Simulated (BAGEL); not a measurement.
# SiN2H6O (SMILES N[SiH](N)O) at HF/def2-SVP (density fitting with qzvpp-jkfit)

What is the vertical ionisation energy of SiN2H6O at HF/def2-SVP (density fitting with qzvpp-jkfit)? 

The results are computed with BAGEL 1.2.2.

## (1) The structure to begin with

SiN2H6O has 10 atoms, charge 0, and is taken as a singlet. As SMILES, `N[SiH](N)O`. Geometry: relaxed at PBE0-D4/def2-TZVP. This is one conformer, not always the lowest.

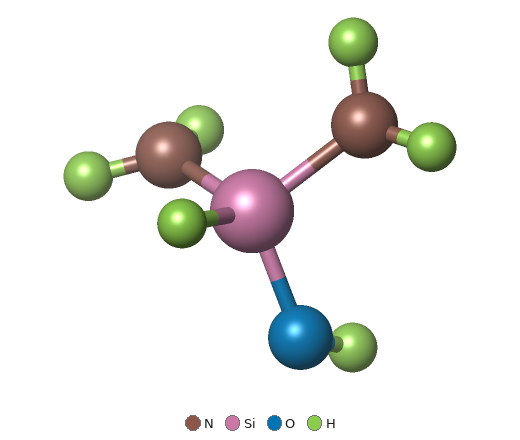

Viewed from a chosen angle; nitrogen brown, silicon pink, oxygen blue, hydrogen green.

## (2) The energy at HF/def2-SVP (density fitting with qzvpp-jkfit)

Input file input.json:

```json
{ "bagel": [

{
  "title": "molecule",
  "basis": "svp",
  "df_basis": "qzvpp-jkfit",
  "angstrom": true,
  "geometry": [
    { "atom": "N", "xyz": [      -0.775500,       1.215500,      -0.137800 ] },
    { "atom": "Si", "xyz": [       0.492300,       0.085700,       0.087100 ] },
    { "atom": "N", "xyz": [      -0.248600,      -1.249800,       0.847400 ] },
    { "atom": "O", "xyz": [       1.206700,      -0.118300,      -1.384200 ] },
    { "atom": "H", "xyz": [      -0.620700,       2.036300,      -0.700200 ] },
    { "atom": "H", "xyz": [      -1.413200,       1.405300,       0.618200 ] },
    { "atom": "H", "xyz": [       1.642700,       0.459500,       0.944000 ] },
    { "atom": "H", "xyz": [      -1.123500,      -1.625000,       0.519700 ] },
    { "atom": "H", "xyz": [       0.302300,      -1.942900,       1.325300 ] },
    { "atom": "H", "xyz": [       0.620800,      -0.317400,      -2.116600 ] }
  ]
},

{ "title": "hf" },

{ "title": "print", "file": "orbitals.molden", "orbitals": true }

]}
```

Command:

```sh
$ BAGEL_NUM_THREADS=1 BAGEL input.json > input.out
```

What it wrote:

```text
* using 1 threads per process

  ===============================================================
  ===============================================================

  *** Geometry ***

  { "atom" : "N", "xyz" : [     -1.465483,      2.296962,     -0.260404 ] },
  { "atom" : "Si", "xyz" : [      0.930312,      0.161950,      0.164595 ] },
  { "atom" : "N", "xyz" : [     -0.469786,     -2.361780,      1.601354 ] },
  { "atom" : "O", "xyz" : [      2.280333,     -0.223555,     -2.615759 ] },
  { "atom" : "H", "xyz" : [     -1.172953,      3.848049,     -1.323186 ] },
  { "atom" : "H", "xyz" : [     -2.670561,      2.655632,      1.168229 ] },
  { "atom" : "H", "xyz" : [      3.104253,      0.868329,      1.783901 ] },
  { "atom" : "H", "xyz" : [     -2.123107,     -3.070805,      0.982091 ] },
  { "atom" : "H", "xyz" : [      0.571264,     -3.671549,      2.504454 ] },
  { "atom" : "H", "xyz" : [      1.173142,     -0.599799,     -3.999794 ] },

  Number of auxiliary basis functions:      467

  Since a DF basis is specified, we compute 2- and 3-index integrals:
    o Being stored without compression. Storage requirement is 0.030 GB

  Number of basis functions:       90
  Number of electrons      :       42

    * METHOD: MOLECULE                             0.56

  *** RHF ***

  === Nuclear Repulsion ===
   186.6158375774

      * DIIS with orbital gradients will be used.

  === RHF iteration (svp) ===
      0       -475.75880855          0.02284656           0.12
      1       -475.97644893          0.01299425           0.11
      2       -476.06199471          0.00130422           0.11
      3       -476.06318654          0.00044830           0.12
      4       -476.06329485          0.00008731           0.13
      5       -476.06329989          0.00001379           0.12
      6       -476.06330012          0.00000356           0.11
      7       -476.06330013          0.00000093           0.09
      8       -476.06330013          0.00000026           0.09
      9       -476.06330013          0.00000010           0.11
     10       -476.06330013          0.00000004           0.14
     11       -476.06330013          0.00000001           0.11
     12       -476.06330013          0.00000000           0.09
    * SCF iteration converged.

    * Permanent dipole moment:
           (    0.830691,     0.130049,     0.067057) a.u.

    * METHOD: HF                                   1.88

    * METHOD: PRINT                                0.01

  ===============================================================
```

Wall time 3.3 s (1 thread of Intel Xeon at 2.50GHz (Skylake/Cascade Lake), shared host); peak memory 0.12 GiB.

## (3) The doublet cation at the same level

Input file calc.json:

```json
{ "bagel": [

{
  "title": "molecule",
  "basis": "svp",
  "df_basis": "qzvpp-jkfit",
  "angstrom": true,
  "geometry": [
    { "atom": "N", "xyz": [      -0.775500,       1.215500,      -0.137800 ] },
    { "atom": "Si", "xyz": [       0.492300,       0.085700,       0.087100 ] },
    { "atom": "N", "xyz": [      -0.248600,      -1.249800,       0.847400 ] },
    { "atom": "O", "xyz": [       1.206700,      -0.118300,      -1.384200 ] },
    { "atom": "H", "xyz": [      -0.620700,       2.036300,      -0.700200 ] },
    { "atom": "H", "xyz": [      -1.413200,       1.405300,       0.618200 ] },
    { "atom": "H", "xyz": [       1.642700,       0.459500,       0.944000 ] },
    { "atom": "H", "xyz": [      -1.123500,      -1.625000,       0.519700 ] },
    { "atom": "H", "xyz": [       0.302300,      -1.942900,       1.325300 ] },
    { "atom": "H", "xyz": [       0.620800,      -0.317400,      -2.116600 ] }
  ]
},

{
  "title": "uhf",
  "charge": 1,
  "nopen": 1
},

{
  "title": "print",
  "file": "orbitals.molden",
  "orbitals": true
}

]}
```

Command:

```sh
$ BAGEL_NUM_THREADS=1 BAGEL calc.json > calc.out
```

What it wrote:

```text
* using 1 threads per process

  ===============================================================
  ===============================================================

  *** Geometry ***

  { "atom" : "N", "xyz" : [     -1.465483,      2.296962,     -0.260404 ] },
  { "atom" : "Si", "xyz" : [      0.930312,      0.161950,      0.164595 ] },
  { "atom" : "N", "xyz" : [     -0.469786,     -2.361780,      1.601354 ] },
  { "atom" : "O", "xyz" : [      2.280333,     -0.223555,     -2.615759 ] },
  { "atom" : "H", "xyz" : [     -1.172953,      3.848049,     -1.323186 ] },
  { "atom" : "H", "xyz" : [     -2.670561,      2.655632,      1.168229 ] },
  { "atom" : "H", "xyz" : [      3.104253,      0.868329,      1.783901 ] },
  { "atom" : "H", "xyz" : [     -2.123107,     -3.070805,      0.982091 ] },
  { "atom" : "H", "xyz" : [      0.571264,     -3.671549,      2.504454 ] },
  { "atom" : "H", "xyz" : [      1.173142,     -0.599799,     -3.999794 ] },

  Number of auxiliary basis functions:      467

  Since a DF basis is specified, we compute 2- and 3-index integrals:
    o Being stored without compression. Storage requirement is 0.030 GB

  Number of basis functions:       90
  Number of electrons      :       42

    * METHOD: MOLECULE                             0.64

  *** Open-shell HF ***

  === Nuclear Repulsion ===
   186.6158375774

      * DIIS with orbital gradients will be used.

  === UHF iteration (svp) ===
      0       -475.41919754          0.04059729           0.25
      1       -475.63519242          0.02509397           0.26
      2       -475.70249015          0.01394998           0.27
      3       -475.73323719          0.00259896           0.29
      4       -475.74000467          0.00153735           0.28
      5       -475.74270891          0.00074376           0.25
      6       -475.74351301          0.00030406           0.24
      7       -475.74374726          0.00018315           0.23
      8       -475.74384298          0.00012202           0.23
      9       -475.74387871          0.00004761           0.26
     10       -475.74388030          0.00002064           0.25
     11       -475.74388134          0.00000973           0.24
     12       -475.74388190          0.00000604           0.32
     13       -475.74388225          0.00000309           0.27
     14       -475.74388240          0.00000160           0.23
     15       -475.74388242          0.00000070           0.22
     16       -475.74388242          0.00000029           0.25
     17       -475.74388242          0.00000015           0.26
     18       -475.74388242          0.00000009           0.27
     19       -475.74388242          0.00000006           0.26
     20       -475.74388242          0.00000004           0.25
     21       -475.74388242          0.00000002           0.25
     22       -475.74388242          0.00000001           0.25
    * SCF iteration converged.

    * S^2 (UHF) is 0.7602

    * Permanent dipole moment:
           (    2.041719,    -1.460585,    -0.018533) a.u.

    * METHOD: UHF                                  6.25

    * METHOD: PRINT                                0.01

  ===============================================================
```

Run time: 7.5 s. Hardware: 1 thread of Intel Xeon at 2.50GHz (Skylake/Cascade Lake), shared host; peak memory 0.12 GiB.

## (4) What came out

At HF/def2-SVP (density fitting with qzvpp-jkfit):

```
                                          quantity          value
                     singlet SiN2H6O: total energy  -476.06330 Eh
                    singlet SiN2H6O: dipole moment         2.14 D
                      singlet SiN2H6O: HOMO energy      -10.91 eV
                      singlet SiN2H6O: LUMO energy        4.69 eV
                    singlet SiN2H6O: HOMO–LUMO gap       15.61 eV
                      doublet cation: total energy  -475.74388 Eh
                              doublet cation: ⟨S²⟩          0.760
vertical ionisation energy (to the doublet cation)       8.692 eV
```

Removing an electron at fixed nuclei costs 8.69 eV (200 kcal/mol). The negative HOMO energy of the first species, 10.91 eV, lies 2.22 eV above that difference.
